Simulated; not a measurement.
# Thickness series of a HfN/AlN/TaN junction, part 6 of 8

Aim: the conductance of HfN/AlN/TaN junctions as the barrier thickens. The lower electrode is HfN rock salt(001), the upper one TaN rock salt(001); the barrier is AlN zinc blende(001) (N and N faces). In the first transport cell, after relaxation, the nearest pair of electrode and barrier is Hf–N at 2.28 Å, at a slant, at the lower face and Ta–N at 2.17 Å, at a slant, at the upper one. All share a net of side 3.203 Å, which strains the lower electrode by +0.0 %, the upper one by +2.5 % and the barrier by +2.9 %, against typed lattice constants near PBE's. The first steps treat the bulk electrodes alone.

PBE DFT, plane waves, PAW files (the session's first sound run).

So far, transmission at the energy nearest the Fermi level, one spin: step 5 (the open system: T(E)) 4.7e-5; step 6 (53 atoms, atomic planes in the barrier 5, gap between the …) 0.00331; step 7 (55 atoms, atomic planes in the barrier 7, gap between the …) 2.4e-4. Also channels at the energy nearest the Fermi level, one spin: step 5 1.44.

### Step 8. Conductance on a fine mesh, 57 atoms

Level of this step: PBE DFT, plane waves, PAW files; ballistic transmission by layer matching between semi-infinite leads.

System of this step: HfN/AlN/TaN. The cell holds 57 atoms: 29 N, 12 Hf, 4 Al and 12 Ta. Cell: a = 3.203 Å, b = 3.203 Å, c = 75.650 Å, α = 90.0°, β = 90.0°, γ = 90.0°. Regions: left electrode, 24 atoms (12 N and 12 Hf); barrier, 9 atoms (5 N and 4 Al); right electrode, 24 atoms (12 N and 12 Ta). Vacuum lies along c.

Barrier layers are added or taken out in the middle, and the relaxed faces stay.

input.yaml

```yaml
crystal:
  lattice:
    - [3.203, 0.0, 0.0]
    - [0.0, 3.203, 0.0]
    - [0.0, 0.0, 75.6501153489]
  atoms:
    - { symbol: "N", position: [0.5, 0.5, 0.0925312535] }
    - { symbol: Hf, position: [0.0, 0.0, 0.0925312535] }
    - { symbol: "N", position: [0.0, 0.0, 0.1226306927] }
    - { symbol: Hf, position: [0.5, 0.5, 0.1226306927] }
    - { symbol: "N", position: [0.5, 0.5, 0.1527301318] }
    - { symbol: Hf, position: [0.0, 0.0, 0.1527301318] }
    - { symbol: "N", position: [0.0, 0.0, 0.182829571] }
    - { symbol: Hf, position: [0.5, 0.5, 0.182829571] }
    - { symbol: "N", position: [0.5, 0.5, 0.2129290102] }
    - { symbol: Hf, position: [0.0, 0.0, 0.2129290102] }
    - { symbol: "N", position: [0.0, 0.0, 0.2430284494] }
    - { symbol: Hf, position: [0.5, 0.5, 0.2430284494] }
    - { symbol: "N", position: [0.5, 0.5, 0.2731278885] }
    - { symbol: Hf, position: [0.0, 0.0, 0.2731278885] }
    - { symbol: "N", position: [0.0, 0.0, 0.3032273277] }
    - { symbol: Hf, position: [0.5, 0.5, 0.3032273277] }
    - { symbol: "N", position: [0.5, 0.5, 0.3333267669] }
    - { symbol: Hf, position: [0.0, 0.0, 0.3333267669] }
    - { symbol: "N", position: [0.0, 0.0, 0.3634262061] }
    - { symbol: Hf, position: [0.5, 0.5, 0.3634262061] }
    - { symbol: "N", position: [0.5, 0.5, 0.3935256452] }
    - { symbol: Hf, position: [0.0, 0.0, 0.3935256452] }
    - { symbol: "N", position: [0.0, 0.0, 0.4214471448] }
    - { symbol: Hf, position: [0.5, 0.5, 0.4302315669] }
    - { symbol: "N", position: [0.5, 0.0, 0.4516592704] }
    - { symbol: Al, position: [0.5, 0.5, 0.4672051404] }
    - { symbol: "N", position: [0.0, 0.5, 0.4812371005] }
    - { symbol: Al, position: [0.0, 0.0, 0.49534901] }
    - { symbol: "N", position: [0.5, 0.0, 0.5093484893] }
    - { symbol: Al, position: [0.5, 0.5, 0.5234678787] }
    - { symbol: "N", position: [0.0, 0.5, 0.5374918567] }
    - { symbol: Al, position: [0.0, 0.0, 0.5517111889] }
    - { symbol: "N", position: [0.5, 0.0, 0.5654808164] }
    - { symbol: "N", position: [0.0, 0.0, 0.5922787133] }
    - { symbol: Ta, position: [0.5, 0.5, 0.5848056869] }
    - { symbol: "N", position: [0.5, 0.5, 0.6178511915] }
    - { symbol: Ta, position: [0.0, 0.0, 0.6178511915] }
    - { symbol: "N", position: [0.0, 0.0, 0.646812947] }
    - { symbol: Ta, position: [0.5, 0.5, 0.646812947] }
    - { symbol: "N", position: [0.5, 0.5, 0.6757747025] }
    - { symbol: Ta, position: [0.0, 0.0, 0.6757747025] }
    - { symbol: "N", position: [0.0, 0.0, 0.704736458] }
    - { symbol: Ta, position: [0.5, 0.5, 0.704736458] }
    - { symbol: "N", position: [0.5, 0.5, 0.7336982135] }
    - { symbol: Ta, position: [0.0, 0.0, 0.7336982135] }
    - { symbol: "N", position: [0.0, 0.0, 0.762659969] }
    - { symbol: Ta, position: [0.5, 0.5, 0.762659969] }
    - { symbol: "N", position: [0.5, 0.5, 0.7916217245] }
    - { symbol: Ta, position: [0.0, 0.0, 0.7916217245] }
    - { symbol: "N", position: [0.0, 0.0, 0.82058348] }
    - { symbol: Ta, position: [0.5, 0.5, 0.82058348] }
    - { symbol: "N", position: [0.5, 0.5, 0.8495452355] }
    - { symbol: Ta, position: [0.0, 0.0, 0.8495452355] }
    - { symbol: "N", position: [0.0, 0.0, 0.878506991] }
    - { symbol: Ta, position: [0.5, 0.5, 0.878506991] }
    - { symbol: "N", position: [0.5, 0.5, 0.9074687465] }
    - { symbol: Ta, position: [0.0, 0.0, 0.9074687465] }
kpoints:
  mp_grid: { grid: [8, 8, 1] }
scf:
  occupations: { method: fermi_dirac, width: 0.1 }
  max_iter: 150
hamiltonian:
  xc: pbe
output:
  transmission:
    kmesh: [26, 26]
    e_range: [-0.26, 0.27]
    de: 0.0375
    leads: [[10, 12], [45, 47]]
```

The run is started by

```sh
$ dft run input.yaml --threads 8 --pin off --max-ram 24576MiB --backend cpu --events-out ev --progress --plain --runs-dir out
```

Numbers of over 12 decimals in the logs are rounded to 6 here.

Output:

```text
[...]
Crystal: 57 atoms, lattice volume = 776.110 Å³
Basis set: ecut = 420 eV, 15205 PW (Γ)
Bands: 375, of which v1, the nominal top of the filled ones, is band 313 counted from 1 (312 counted from 0)
Symmetry: 4 space group operations
[...]
k-points: 25 of 64
[...]
channels       : 1.431953e0 a spin
[...]
slowest decay  : 0.1456 /Å at (0.3077, 0.0385)
[...]
filled         : 3.2 meV under the level at which it is neutral
    channels       : 1.991124e0 a spin
[...]
slowest decay  : 0.0234 /Å at (0.2308, 0.1923)
  junction   : crystal 0 to crystal 1, 18.83 to 55.90 Å
    transmission   : 5.916540e-5 a spin
[...]
resistance     : 2.9440e1 Ω µm² beyond half of each lead's own
[key lines of the parts left out:]
SCF converged after 13 iterations
Free energy (F): -321196.156769 eV
Fermi energy:    16.029706 eV
```

The job ended after 12 min (8 threads of Arm Neoverse V2, shared host; peak memory 12 GiB).

G = 3.4e10 S/m² (1/G = 29.4 Ω µm²), 0.22 times the step before of this kind. The largest error estimate is 38 %, from the leads' potential steps. In the worse lead the potential repeats within 12 meV, which the program lets pass, though it still puts 38 % of error on the junction's conductance through them.

### Step 9. Conductance, atomic planes in the barrier 11, gap between the electrodes 14.44 Å

System of this step: HfN/AlN/TaN. The cell holds 59 atoms: 30 N, 12 Hf, 5 Al and 12 Ta. Its edges and angles: a = 3.203 Å, b = 3.203 Å, c = 77.777 Å, α = 90.0°, β = 90.0°, γ = 90.0°. Regions: left electrode, 24 atoms (12 N and 12 Hf); barrier, 11 atoms (6 N and 5 Al); right electrode, 24 atoms (12 N and 12 Ta). Vacuum lies along c.

Barrier layers are added or taken out in the middle, and the relaxed faces stay.

input.yaml

```yaml
crystal:
  lattice:
    - [3.203, 0.0, 0.0]
    - [0.0, 3.203, 0.0]
    - [0.0, 0.0, 77.7773110097]
  atoms:
    - { symbol: "N", position: [0.5, 0.5, 0.0900005401] }
    - { symbol: Hf, position: [0.0, 0.0, 0.0900005401] }
    - { symbol: "N", position: [0.0, 0.0, 0.119276765] }
    - { symbol: Hf, position: [0.5, 0.5, 0.119276765] }
    - { symbol: "N", position: [0.5, 0.5, 0.1485529898] }
    - { symbol: Hf, position: [0.0, 0.0, 0.1485529898] }
    - { symbol: "N", position: [0.0, 0.0, 0.1778292147] }
    - { symbol: Hf, position: [0.5, 0.5, 0.1778292147] }
    - { symbol: "N", position: [0.5, 0.5, 0.2071054395] }
    - { symbol: Hf, position: [0.0, 0.0, 0.2071054395] }
    - { symbol: "N", position: [0.0, 0.0, 0.2363816644] }
    - { symbol: Hf, position: [0.5, 0.5, 0.2363816644] }
    - { symbol: "N", position: [0.5, 0.5, 0.2656578892] }
    - { symbol: Hf, position: [0.0, 0.0, 0.2656578892] }
    - { symbol: "N", position: [0.0, 0.0, 0.2949341141] }
    - { symbol: Hf, position: [0.5, 0.5, 0.2949341141] }
    - { symbol: "N", position: [0.5, 0.5, 0.3242103389] }
    - { symbol: Hf, position: [0.0, 0.0, 0.3242103389] }
    - { symbol: "N", position: [0.0, 0.0, 0.3534865638] }
    - { symbol: Hf, position: [0.5, 0.5, 0.3534865638] }
    - { symbol: "N", position: [0.5, 0.5, 0.3827627886] }
    - { symbol: Hf, position: [0.0, 0.0, 0.3827627886] }
    - { symbol: "N", position: [0.0, 0.0, 0.4099206401] }
    - { symbol: Hf, position: [0.5, 0.5, 0.4184648099] }
    - { symbol: "N", position: [0.5, 0.0, 0.4393064694] }
    - { symbol: Al, position: [0.5, 0.5, 0.4544271627] }
    - { symbol: "N", position: [0.0, 0.5, 0.4680753512] }
    - { symbol: Al, position: [0.0, 0.0, 0.4818013024] }
    - { symbol: "N", position: [0.5, 0.0, 0.4954178985] }
    - { symbol: Al, position: [0.5, 0.5, 0.5091511251] }
    - { symbol: "N", position: [0.0, 0.5, 0.5227677211] }
    - { symbol: Al, position: [0.0, 0.0, 0.5365009477] }
    - { symbol: "N", position: [0.5, 0.0, 0.5501413724] }
    - { symbol: Al, position: [0.5, 0.5, 0.5639718083] }
    - { symbol: "N", position: [0.0, 0.5, 0.577364839] }
    - { symbol: "N", position: [0.5, 0.5, 0.6034298182] }
    - { symbol: Ta, position: [0.0, 0.0, 0.5961611777] }
    - { symbol: "N", position: [0.0, 0.0, 0.6283028937] }
    - { symbol: Ta, position: [0.5, 0.5, 0.6283028937] }
    - { symbol: "N", position: [0.5, 0.5, 0.6564725503] }
    - { symbol: Ta, position: [0.0, 0.0, 0.6564725503] }
    - { symbol: "N", position: [0.0, 0.0, 0.6846422069] }
    - { symbol: Ta, position: [0.5, 0.5, 0.6846422069] }
    - { symbol: "N", position: [0.5, 0.5, 0.7128118635] }
    - { symbol: Ta, position: [0.0, 0.0, 0.7128118635] }
    - { symbol: "N", position: [0.0, 0.0, 0.7409815201] }
    - { symbol: Ta, position: [0.5, 0.5, 0.7409815201] }
    - { symbol: "N", position: [0.5, 0.5, 0.7691511768] }
    - { symbol: Ta, position: [0.0, 0.0, 0.7691511768] }
    - { symbol: "N", position: [0.0, 0.0, 0.7973208334] }
    - { symbol: Ta, position: [0.5, 0.5, 0.7973208334] }
    - { symbol: "N", position: [0.5, 0.5, 0.82549049] }
    - { symbol: Ta, position: [0.0, 0.0, 0.82549049] }
    - { symbol: "N", position: [0.0, 0.0, 0.8536601466] }
    - { symbol: Ta, position: [0.5, 0.5, 0.8536601466] }
    - { symbol: "N", position: [0.5, 0.5, 0.8818298033] }
    - { symbol: Ta, position: [0.0, 0.0, 0.8818298033] }
    - { symbol: "N", position: [0.0, 0.0, 0.9099994599] }
    - { symbol: Ta, position: [0.5, 0.5, 0.9099994599] }
kpoints:
  mp_grid: { grid: [8, 8, 1] }
scf:
  occupations: { method: fermi_dirac, width: 0.1 }
  max_iter: 150
hamiltonian:
  xc: pbe
output:
  transmission:
    kmesh: [26, 26]
    e_range: [-0.26, 0.27]
    de: 0.0375
    leads: [[10, 12], [47, 49]]
```

Output:

```text
[...]
Crystal: 59 atoms, lattice volume = 797.934 Å³
Basis set: ecut = 420 eV, 15643 PW (Γ)
Bands: 380, of which v1, the nominal top of the filled ones, is band 317 counted from 1 (316 counted from 0)
Symmetry: 4 space group operations
[...]
k-points: 25 of 64
[...]
channels       : 1.431953e0 a spin
[...]
slowest decay  : 0.1457 /Å at (0.0385, 0.3077)
[...]
filled         : 3.3 meV under the level at which it is neutral
    channels       : 1.991124e0 a spin
[...]
slowest decay  : 0.0233 /Å at (0.2308, 0.1923)
  junction   : crystal 0 to crystal 1, 18.83 to 58.03 Å
    transmission   : 5.318499e-6 a spin
[...]
resistance     : 3.4409e2 Ω µm² beyond half of each lead's own
[key lines of the parts left out:]
SCF converged after 14 iterations
Free energy (F): -322120.340508 eV
Fermi energy:    15.815067 eV
```

The job ended after 12 min (8 threads; peak memory 12 GiB; 84 min of CPU time).

One spin. Table of transmission, zone mean by energy, zero at the Fermi level:

| energy (eV) | transmission, zone mean |
| --- | --- |
| -0.260 | 1.1e-5 |
| -0.223 | 9.0e-6 |
| -0.185 | 7.8e-6 |
| -0.147 | 7.3e-6 |
| -0.110 | 6.1e-6 |
| -0.072 | 3.4e-6 |
| -0.035 | 3.1e-6 |
| 0.003 | 5.3e-6 |
| 0.040 | 3.6e-6 |
| 0.077 | 3.5e-6 |
| 0.115 | 2.9e-6 |
| 0.152 | 2.4e-6 |
| 0.190 | 2.1e-6 |
| 0.228 | 1.9e-6 |
| 0.265 | 1.7e-6 |

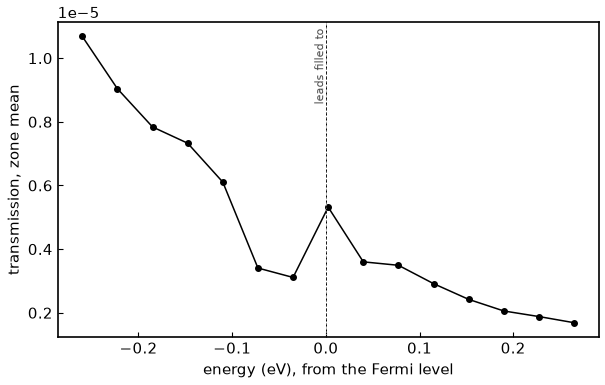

Transmission, zone mean, plotted against energy.

G = 2.9e9 S/m² (1/G = 344 Ω µm²), 0.086 times the step before of this kind. The largest error estimate is 32 %, from the leads' potential steps. In the worse lead the potential repeats within 12 meV, which the program lets pass, though it still puts 32 % of error on the junction's conductance through them.

### Step 10. Conductance on a fine mesh, atomic planes in the barrier 13, gap between the electrodes 16.56 Å

System of this step: HfN/AlN/TaN. The cell holds 61 atoms: 31 N, 12 Hf, 6 Al and 12 Ta. Cell: a = 3.203 Å, b = 3.203 Å, c = 79.905 Å, α = 90.0°, β = 90.0°, γ = 90.0°. Regions: left electrode, 24 atoms (12 N and 12 Hf); barrier, 13 atoms (7 N and 6 Al); right electrode, 24 atoms (12 N and 12 Ta). Vacuum lies along c.

Barrier layers are added or taken out in the middle, and the relaxed faces stay.

input.yaml

```yaml
crystal:
  lattice:
    - [3.203, 0.0, 0.0]
    - [0.0, 3.203, 0.0]
    - [0.0, 0.0, 79.9045066706]
  atoms:
    - { symbol: "N", position: [0.5, 0.5, 0.0876045707] }
    - { symbol: Hf, position: [0.0, 0.0, 0.0876045707] }
    - { symbol: "N", position: [0.0, 0.0, 0.1161014119] }
    - { symbol: Hf, position: [0.5, 0.5, 0.1161014119] }
    - { symbol: "N", position: [0.5, 0.5, 0.1445982532] }
    - { symbol: Hf, position: [0.0, 0.0, 0.1445982532] }
    - { symbol: "N", position: [0.0, 0.0, 0.1730950945] }
    - { symbol: Hf, position: [0.5, 0.5, 0.1730950945] }
    - { symbol: "N", position: [0.5, 0.5, 0.2015919358] }
    - { symbol: Hf, position: [0.0, 0.0, 0.2015919358] }
    - { symbol: "N", position: [0.0, 0.0, 0.2300887771] }
    - { symbol: Hf, position: [0.5, 0.5, 0.2300887771] }
    - { symbol: "N", position: [0.5, 0.5, 0.2585856184] }
    - { symbol: Hf, position: [0.0, 0.0, 0.2585856184] }
    - { symbol: "N", position: [0.0, 0.0, 0.2870824597] }
    - { symbol: Hf, position: [0.5, 0.5, 0.2870824597] }
    - { symbol: "N", position: [0.5, 0.5, 0.315579301] }
    - { symbol: Hf, position: [0.0, 0.0, 0.315579301] }
    - { symbol: "N", position: [0.0, 0.0, 0.3440761423] }
    - { symbol: Hf, position: [0.5, 0.5, 0.3440761423] }
    - { symbol: "N", position: [0.5, 0.5, 0.3725729836] }
    - { symbol: Hf, position: [0.0, 0.0, 0.3725729836] }
    - { symbol: "N", position: [0.0, 0.0, 0.3990078463] }
    - { symbol: Hf, position: [0.5, 0.5, 0.4073245555] }
    - { symbol: "N", position: [0.5, 0.0, 0.4276113742] }
    - { symbol: Al, position: [0.5, 0.5, 0.4423295286] }
    - { symbol: "N", position: [0.0, 0.5, 0.4556143787] }
    - { symbol: Al, position: [0.0, 0.0, 0.4689749215] }
    - { symbol: "N", position: [0.5, 0.0, 0.4822290203] }
    - { symbol: Al, position: [0.5, 0.5, 0.4955966447] }
    - { symbol: "N", position: [0.0, 0.5, 0.5088507435] }
    - { symbol: Al, position: [0.0, 0.0, 0.522218368] }
    - { symbol: "N", position: [0.5, 0.0, 0.5354724667] }
    - { symbol: Al, position: [0.5, 0.5, 0.5488400912] }
    - { symbol: "N", position: [0.0, 0.5, 0.5621173842] }
    - { symbol: Al, position: [0.0, 0.0, 0.5755796302] }
    - { symbol: "N", position: [0.5, 0.0, 0.5886161153] }
    - { symbol: "N", position: [0.0, 0.0, 0.6139871998] }
    - { symbol: Ta, position: [0.5, 0.5, 0.606912063] }
    - { symbol: "N", position: [0.5, 0.5, 0.6381981112] }
    - { symbol: Ta, position: [0.0, 0.0, 0.6381981112] }
    - { symbol: "N", position: [0.0, 0.0, 0.665617843] }
    - { symbol: Ta, position: [0.5, 0.5, 0.665617843] }
    - { symbol: "N", position: [0.5, 0.5, 0.6930375748] }
    - { symbol: Ta, position: [0.0, 0.0, 0.6930375748] }
    - { symbol: "N", position: [0.0, 0.0, 0.7204573066] }
    - { symbol: Ta, position: [0.5, 0.5, 0.7204573066] }
    - { symbol: "N", position: [0.5, 0.5, 0.7478770384] }
    - { symbol: Ta, position: [0.0, 0.0, 0.7478770384] }
    - { symbol: "N", position: [0.0, 0.0, 0.7752967702] }
    - { symbol: Ta, position: [0.5, 0.5, 0.7752967702] }
    - { symbol: "N", position: [0.5, 0.5, 0.8027165021] }
    - { symbol: Ta, position: [0.0, 0.0, 0.8027165021] }
    - { symbol: "N", position: [0.0, 0.0, 0.8301362339] }
    - { symbol: Ta, position: [0.5, 0.5, 0.8301362339] }
    - { symbol: "N", position: [0.5, 0.5, 0.8575559657] }
    - { symbol: Ta, position: [0.0, 0.0, 0.8575559657] }
    - { symbol: "N", position: [0.0, 0.0, 0.8849756975] }
    - { symbol: Ta, position: [0.5, 0.5, 0.8849756975] }
    - { symbol: "N", position: [0.5, 0.5, 0.9123954293] }
    - { symbol: Ta, position: [0.0, 0.0, 0.9123954293] }
kpoints:
  mp_grid: { grid: [8, 8, 1] }
scf:
  occupations: { method: fermi_dirac, width: 0.1 }
  max_iter: 150
hamiltonian:
  xc: pbe
output:
  transmission:
    kmesh: [26, 26]
    e_range: [-0.26, 0.27]
    de: 0.0375
    leads: [[10, 12], [49, 51]]
```

Output:

```text
[...]
Crystal: 61 atoms, lattice volume = 819.757 Å³
Basis set: ecut = 420 eV, 16059 PW (Γ)
Bands: 385, of which v1, the nominal top of the filled ones, is band 321 counted from 1 (320 counted from 0)
Symmetry: 4 space group operations
[...]
k-points: 25 of 64
[...]
channels       : 1.431953e0 a spin
[...]
slowest decay  : 0.1453 /Å at (0.3077, 0.0385)
[...]
filled         : 3.1 meV under the level at which it is neutral
    channels       : 1.991124e0 a spin
[...]
slowest decay  : 0.0233 /Å at (0.2308, 0.1923)
  junction   : crystal 0 to crystal 1, 18.83 to 60.16 Å
    transmission   : 1.090322e-6 a spin
[...]
resistance     : 1.5871e3 Ω µm² beyond half of each lead's own
[key lines of the parts left out:]
SCF converged after 14 iterations
Free energy (F): -323044.524306 eV
Fermi energy:    15.611822 eV
```

Run time: 13 min. Hardware: 8 threads; peak memory 13 GiB; 1.5 h of CPU time.

One spin. Transmission, zone mean against energy, zero at the Fermi level:

| energy (eV) | transmission, zone mean |
| --- | --- |
| -0.260 | 3.7e-6 |
| -0.223 | 2.9e-6 |
| -0.185 | 2.4e-6 |
| -0.147 | 2.3e-6 |
| -0.110 | 1.8e-6 |
| -0.072 | 8.7e-7 |
| -0.035 | 6.2e-7 |
| 0.003 | 1.1e-6 |
| 0.040 | 7.7e-7 |
| 0.077 | 8.3e-7 |
| 0.115 | 6.6e-7 |
| 0.152 | 4.4e-7 |
| 0.190 | 4.2e-7 |
| 0.228 | 4.1e-7 |
| 0.265 | 3.8e-7 |

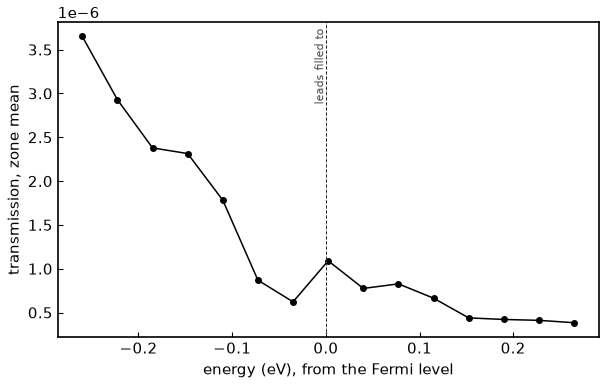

Transmission, zone mean, plotted against energy.

G = 6.3e8 S/m² (1/G = 1587 Ω µm²), 0.22 times the step before of this kind. The largest error estimate is 45 %, from the mesh across the current. In the worse lead the potential repeats within 12 meV, which the program lets pass, though it still puts 40 % of error on the junction's conductance through them.

(Part 6 of 8 ends here.)

[Logs are printed without paths, hosts, clocks, repeated set-up lines and the standing remarks that a program may print on its own settings, such as how far it seeks lower states.]

[Hosts, paths, dates, database ids (printed as entryN), source tags and the programs' standing remarks are cut or masked in the printed files.]
